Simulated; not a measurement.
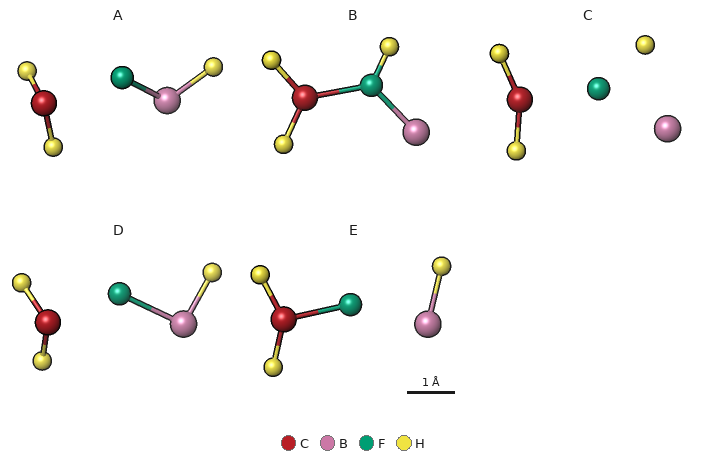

5 geometries from one relaxation of CH$_{3}$BF (charge −1), in shuffled order. The picture is a ball-and-stick view, seen face on.

These are results of RKS PBE-D4/def2-SVPD, not measurements. Set-up: force threshold 0.03 eV/Å; at most 250 steps.

> Order the frames from highest to lowest energy.

B, C, E, D, A. They are steps 0, 3, 7, 11, 17, at +9.292 eV, +4.502 eV, +1.065 eV, +0.132 eV relative to the last. An H atom moves most after the best rigid fit: 1.35 Å. By element the largest moves are H 1.35 Å, B 0.79 Å, C 0.77 Å, F 0.60 Å. Near-neighbour distances that change, for instance: F–H 0.910 → 2.062 Å, B–H 1.935 → 1.274 Å, C–F 1.448 → 1.764 Å, B–F 1.405 → 1.497 Å. New bonds form: B–H (1.93 → 1.27 Å). Bonds break: F–H (0.91 → 2.06 Å). Bond angles that change, for instance: H–C–H 114.1° → 100.3°. After 17 geometry steps the energy has fallen by 9.292 eV. Largest force component: 6.6 eV/Å at the start, 0.0072 eV/Å at the end.

Time and hardware: the run behind this (6 atoms in its input) needed 26 s of wall time on 2 threads of Arm Neoverse V1. The command was `dft run in.yaml --threads 2 --pin off --events-out ev --progress --plain --max-ram 4352MiB`. The host was shared, and the program was a development build.
